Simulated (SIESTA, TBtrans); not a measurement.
# Green-function transport: 9 atomic layers of AlAs(001), As-terminated, between Fe(100) leads (relaxed at zero bias, lead layers held), part 2 of 4

Aim: how much does the transmission of 9 atomic layers of AlAs(001), As-terminated, between Fe(100) leads (relaxed at zero bias, lead layers held) hang on the level of theory, and what does each level cost? The current runs along the third cell vector; the first and last atoms are layers of the leads.

SIESTA 5.4.2 and TBtrans 5.4.2; PBE, numerical atomic orbitals (DZP), PseudoDojo norm-conserving files converted to PSML; other levels are named step by step (the session's first sound run).

So far. Step 2 (Relaxing the channel): The path lists 3 of the run's 4 geometries; the energy of the last one is missing from the table. From the first geometry to the last the energy changes by -0.0634 eV. Step 3 (One principal layer of the lead): SIESTA lists orbital radii in bohr. The longest on the lead's atoms, 6.58 bohr, is 3.48 Å, so two such orbitals overlap up to 6.96 Å; the nearest atoms of layers two apart are 10.11 Å apart.

## (4) The junction at zero bias, case PBE, DZP, periodic

This step: PBE, numerical atomic orbitals (DZP), PseudoDojo norm-conserving files converted to PSML; periodic run of the junction (SIESTA 5.4.2).

System of this step: 9 atomic layers of AlAs(001), As-terminated, between Fe(100) leads as built, then relaxed. The cell holds 43 atoms: 34 Fe, 5 As and 4 Al. Its edges and angles: a = 4.002 Å, b = 4.002 Å, c = 37.515 Å, α = 90.0°, β = 90.0°, γ = 90.0°. Regions: left electrode layer, 12 atoms (12 Fe); scattering region, 19 atoms (10 Fe, 5 As and 4 Al); right electrode layer, 12 atoms (12 Fe). The structure's axis is c.

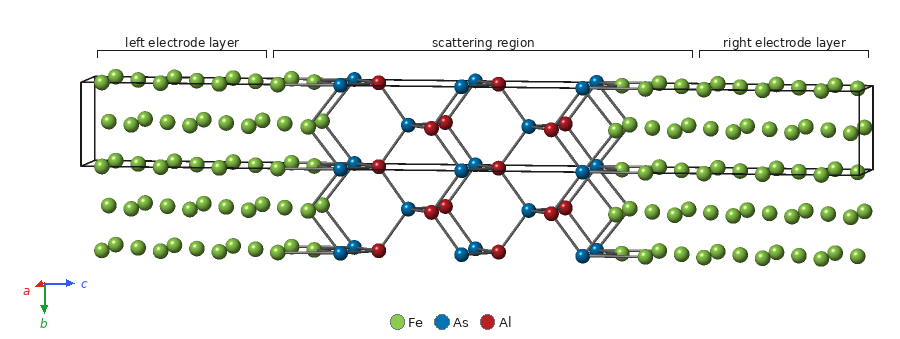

The cell of this step (iron green, arsenic blue, aluminium red). 1×2×1 cells are drawn. Some periodic images of atoms are drawn too.

The junction runs as a periodic cell, and its Hamiltonian is saved for the transmission.

The input, DEV.fdf:

```
SystemLabel DEV
NumberOfAtoms 43
NumberOfSpecies 3
%block ChemicalSpeciesLabel
  1 26 Fe
  2 33 As
  3 13 Al
%endblock ChemicalSpeciesLabel
LatticeConstant 1.0 Ang
%block LatticeVectors
  4.002224 0.000000 0.000000
  0.000000 4.002224 0.000000
  0.000000 0.000000 37.514556
%endblock LatticeVectors
AtomicCoordinatesFormat Ang
%block AtomicCoordinatesAndAtomicSpecies
  0.000000 0.000000 0.707500 1
  2.001112 2.001112 0.707500 1
  2.001112 0.000000 2.122500 1
  0.000000 2.001112 2.122500 1
  0.000000 0.000000 3.537500 1
  2.001112 2.001112 3.537500 1
  2.001112 0.000000 4.952500 1
  0.000000 2.001112 4.952500 1
  0.000000 0.000000 6.367500 1
  2.001112 2.001112 6.367500 1
  2.001112 0.000000 7.782500 1
  0.000000 2.001112 7.782500 1
  0.000000 0.000000 9.188491 1
  2.001112 2.001112 9.187571 1
  2.001112 0.000000 10.611694 1
  0.000000 2.001112 10.654998 1
  0.000000 0.000000 12.212506 2
  2.001112 0.000000 13.720905 3
  2.001112 2.001112 15.145440 2
  0.000000 2.001112 16.599780 3
  0.000000 0.000000 18.049361 2
  2.001112 0.000000 19.499786 3
  2.001112 2.001112 20.954330 2
  0.000000 2.001112 22.378866 3
  0.000000 0.000000 23.887331 2
  2.001112 0.000000 25.444869 1
  0.000000 2.001112 25.486941 1
  0.000000 0.000000 26.910763 1
  2.001112 2.001112 26.911615 1
  2.001112 0.000000 28.321822 1
  0.000000 2.001112 28.324469 1
  0.000000 0.000000 29.732056 1
  2.001112 2.001112 29.732056 1
  2.001112 0.000000 31.147056 1
  0.000000 2.001112 31.147056 1
  0.000000 0.000000 32.562056 1
  2.001112 2.001112 32.562056 1
  2.001112 0.000000 33.977056 1
  0.000000 2.001112 33.977056 1
  0.000000 0.000000 35.392056 1
  2.001112 2.001112 35.392056 1
  2.001112 0.000000 36.807056 1
  0.000000 2.001112 36.807056 1
%endblock AtomicCoordinatesAndAtomicSpecies
%block DM.InitSpin
  1 2.50
  2 2.50
  3 2.50
  4 2.50
  5 2.50
  6 2.50
  7 2.50
  8 2.50
  9 2.50
  10 2.50
  11 2.50
  12 2.50
  13 2.50
  14 2.50
  15 2.50
  16 2.50
  26 2.50
  27 2.50
  28 2.50
  29 2.50
  30 2.50
  31 2.50
  32 2.50
  33 2.50
  34 2.50
  35 2.50
  36 2.50
  37 2.50
  38 2.50
  39 2.50
  40 2.50
  41 2.50
  42 2.50
  43 2.50
%endblock DM.InitSpin
XC.Functional GGA
XC.Authors PBE
PAO.BasisSize DZP
PAO.EnergyShift 0.01 Ry
PAO.SplitNorm 0.15
Mesh.Cutoff 300 Ry
ElectronicTemperature 300 K
Spin polarized
MaxSCFIterations 200
SCF.MustConverge true
SCF.DM.Tolerance 0.0001
SCF.H.Tolerance 0.001 eV
SCF.Mixer.Method Pulay
SCF.Mixer.Weight 0.05
SCF.Mixer.History 10
WriteMullikenPop 1
%block kgrid.MonkhorstPack
  6 0 0 0.0
  0 6 0 0.0
  0 0 2 0.0
%endblock kgrid.MonkhorstPack
%block TS.Elecs
  Left
  Right
%endblock TS.Elecs
%block TS.Elec.Left
  HS ELEC.TSHS
  DM-init bulk
  chemical-potential Left
  semi-inf-direction -A3
  electrode-position 1
  bulk true
  Eta 0.0001 eV
  Out-of-core true
  tbt.Out-of-core false
%endblock TS.Elec.Left
%block TS.Elec.Right
  HS ELEC.TSHS
  DM-init bulk
  chemical-potential Right
  semi-inf-direction +A3
  electrode-position end -1
  bulk true
  Eta 0.0001 eV
  Out-of-core true
  tbt.Out-of-core false
%endblock TS.Elec.Right
%block TS.ChemPots
  Left
  Right
%endblock TS.ChemPots
%block TS.ChemPot.Left
  mu V/2
  contour.eq
    begin
      C-Left
      T-Left
    end
%endblock TS.ChemPot.Left
%block TS.Contour.C-Left
  part circle
  from -110.0 eV + V/2 to -10 kT + V/2
  points 40
  method g-legendre
%endblock TS.Contour.C-Left
%block TS.Contour.T-Left
  part tail
  from prev to inf
  points 10
  method g-fermi
%endblock TS.Contour.T-Left
%block TS.ChemPot.Right
  mu -V/2
  contour.eq
    begin
      C-Right
      T-Right
    end
%endblock TS.ChemPot.Right
%block TS.Contour.C-Right
  part circle
  from -110.0 eV - V/2 to -10 kT - V/2
  points 40
  method g-legendre
%endblock TS.Contour.C-Right
%block TS.Contour.T-Right
  part tail
  from prev to inf
  points 10
  method g-fermi
%endblock TS.Contour.T-Right
TS.Elecs.Neglect.Principal true
TS.Contours.Eq.Pole 2.5 eV
%block TS.Contours.nEq
  neq
%endblock TS.Contours.nEq
%block TS.Contour.nEq.neq
  part line
  from -|V|/2 - 5 kT to |V|/2 + 5 kT
  delta 0.02 eV
  method mid-rule
%endblock TS.Contour.nEq.neq
Diag.ParallelOverK true
SaveElectrostaticPotential true
DM.UseSaveDM true
SolutionMethod diagon
TS.HS.Save true
```

The run is started by

```
> OMP_NUM_THREADS=1 mpirun -n 4 siesta DEV.fdf > periodic.scf0.out
```

The program printed:

```text
[set-up: chosen lines alone; mixer, timer, moment and ruler lines and repeats of a warning are left out throughout]
                           *  WELCOME TO SIESTA  *
reinit: Reading from file DEV.fdf
reinit: System Label: DEV
Semicore shell(s) with  8 electrons included in the valence for Fe
Semicore shell(s) with 10 electrons included in the valence for As
# WARNING: This information might be incomplete!
siesta: System type = bulk
initatomlists: Number of atoms, orbitals, and projectors:     43   788   774
redata: Spin configuration                          = collinear
redata: Mesh Cutoff                                 =   300.0000 Ry
redata: Max. number of SCF Iter                     =      200
Total number of electrons:   631.000000
siesta: k-grid: Number of k-points = 46
Attempting to read DM from file... Failed...
InitMesh: MESH = 48 x 48 x 400 = 921600
InitMesh: Mesh cutoff (required, used) =   300.000   314.212 Ry
[...]
iscf     Eharris(eV)        E_KS(eV)     FreeEng(eV)     dDmax    Ef(eV) dHmax(eV)
   scf:    1  -129992.332604  -130441.117475  -130441.195676  0.602768 -2.243407 45.128654
   scf:    2  -126376.228702  -129210.310577  -129210.391506  0.262252 -3.271006241.395289
   scf:    3  -125111.690355  -129471.643289  -129471.738492  0.486450 -2.923796247.096677
   scf:    4  -130570.362072  -130446.235468  -130446.311620  0.174450 -3.108363 57.278891
   scf:    5  -130363.403322  -130487.064551  -130487.149590  0.269115 -3.242411 64.349867
   scf:    6  -130543.196001  -130553.226380  -130553.317160  0.115329 -3.262346 14.496801
   scf:    7  -130552.139155  -130562.228286  -130562.323500  0.133326 -3.509396 29.464532
   scf:    8  -130576.584029  -130580.965957  -130581.065832  0.105778 -3.710173 19.541296
   scf:    9  -130608.118744  -130601.586701  -130601.686188  0.087818 -4.150454  7.239947
   scf:   10  -130605.151858  -130604.876184  -130604.976751  0.042196 -4.200973  7.162580
   scf:   11  -130605.254071  -130605.650999  -130605.754088  0.018502 -4.240657  5.497156
   scf:   12  -130606.434589  -130606.131064  -130606.234509  0.009684 -4.251445  3.166643
[... 39 further cycles ...]
   scf:   52  -130606.787111  -130606.787098  -130606.885206  0.000454 -4.281165  0.006302
   scf:   53  -130606.787061  -130606.787080  -130606.885200  0.000087 -4.281146  0.004504
   scf:   54  -130606.787082  -130606.787081  -130606.885202  0.000029 -4.281144  0.004338
   scf:   55  -130606.787079  -130606.787080  -130606.885204  0.000065 -4.281120  0.002927
   scf:   56  -130606.787157  -130606.787117  -130606.885227  0.000262 -4.281051  0.003681
   scf:   57  -130606.787152  -130606.787133  -130606.885238  0.000335 -4.281056  0.001833
   scf:   58  -130606.787137  -130606.787135  -130606.885241  0.000170 -4.281035  0.002408
   scf:   59  -130606.787132  -130606.787133  -130606.885241  0.000033 -4.281010  0.001729
   scf:   60  -130606.787128  -130606.787131  -130606.885242  0.000220 -4.280953  0.002083
   scf:   61  -130606.787123  -130606.787127  -130606.885243  0.000118 -4.280949  0.001040
   scf:   62  -130606.787123  -130606.787125  -130606.885242  0.000053 -4.280947  0.001172
   scf:   63  -130606.787119  -130606.787122  -130606.885242  0.000089 -4.280950  0.000872
SCF Convergence by DM+H criterion
max |DM_out - DM_in|         :     0.0000887682
max |H_out - H_in|      (eV) :     0.0008722316
SCF cycle converged after 63 iterations
[...]
siesta: E_KS(eV) =          -130606.7871
[...]
Max    0.254403    constrained
[...]
[... cut ...]
[...]
siesta: Final energy (eV):
siesta:  Band Struct. =  -21968.688238
siesta:       Kinetic =   63807.954639
siesta:       Hartree =  382775.208883
siesta:         Edftu =       0.000000
siesta:       Eso     =       0.000000
siesta:    Ext. field =       0.000000
siesta:         Exch. =  -18741.407069
siesta:         Corr. =   -1072.420390
siesta:     Bulk bias =       0.000000
siesta:   Exch.-corr. =  -19813.827459
siesta:  Ion-electron = -832495.850522
siesta:       Ion-ion =  275119.727338
siesta:       Ekinion =       0.000000
siesta: D3 dispersion =       0.000000
siesta:         Total = -130606.787122
siesta:         Fermi =      -4.280950
[...]
WARNING: BASIS_ENTHALPY and BASIS_HARRIS_ENTHALPY files are deprecated. They will be removed in future releases.
[...]
Job completed
Job completed
```

Elapsed: 89 min, on 4 MPI ranks of Intel Xeon Platinum 8175M at 2.50GHz (Skylake/Cascade Lake), shared host; peak memory 2 GiB.

This step gave:

* free energy: -130606.8852 eV
* Fermi energy: -4.281 eV
* orbitals: 788

Mulliken moment by element, in μB:

```
element  atoms   mean  spread (r.m.s.)  least  largest
     Fe     34   2.31             0.16   2.19     2.73
     As      5  -0.04             0.05  -0.10     0.01
     Al      4   0.02             0.01   0.00     0.03
```

The atoms farthest from the mean of their element:

```csv
atom,"x, y, z (Å)",Mulliken moment (μB)
Fe15,"2.00, 0.00, 10.61",2.73
Fe27,"0.00, 2.00, 25.49",2.72
Fe16,"0.00, 2.00, 10.65",2.67
Fe26,"2.00, 0.00, 25.44",2.67
Fe29,"2.00, 2.00, 26.91",2.45
Fe14,"2.00, 2.00, 9.19",2.44
Fe42,"2.00, 0.00, 36.81",2.19
Fe43,"0.00, 2.00, 36.81",2.19
```

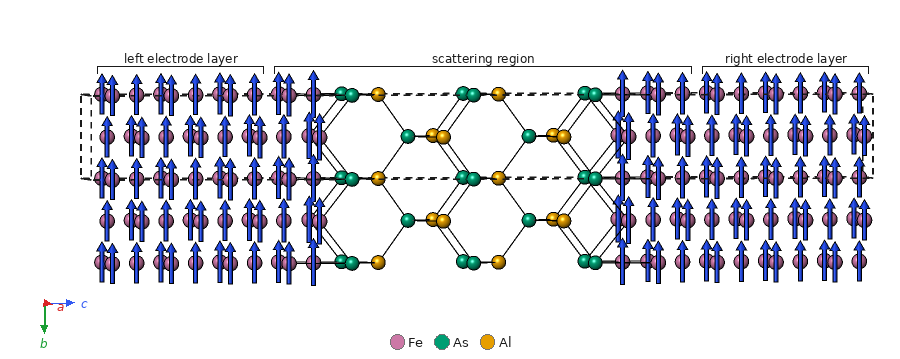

Mulliken moment as arrows, the longest 2.73 μB. Up and down stand for the sign. Arrows give size and sign along the axis of quantisation, drawn up and down the page. 1×2×1 cells are drawn. Some periodic images of atoms are drawn too.

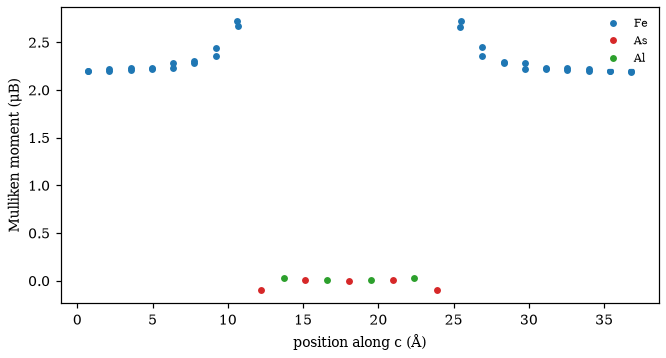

Mulliken moment along the cell.

This run is periodic; the leads' self-energies come in only at the next step.

(Part 2 of 4 ends here.)

[Logs are printed without paths, hosts, clocks, repeated set-up lines and the standing remarks that a program may print on its own settings, such as how far it seeks lower states.]

[Hosts, paths, dates, database ids (printed as entryN), source tags and the programs' standing remarks are cut or masked in the printed files.]

[The hand estimate by Mott's formula is printed only where it lies within 25 % of the full integral.]
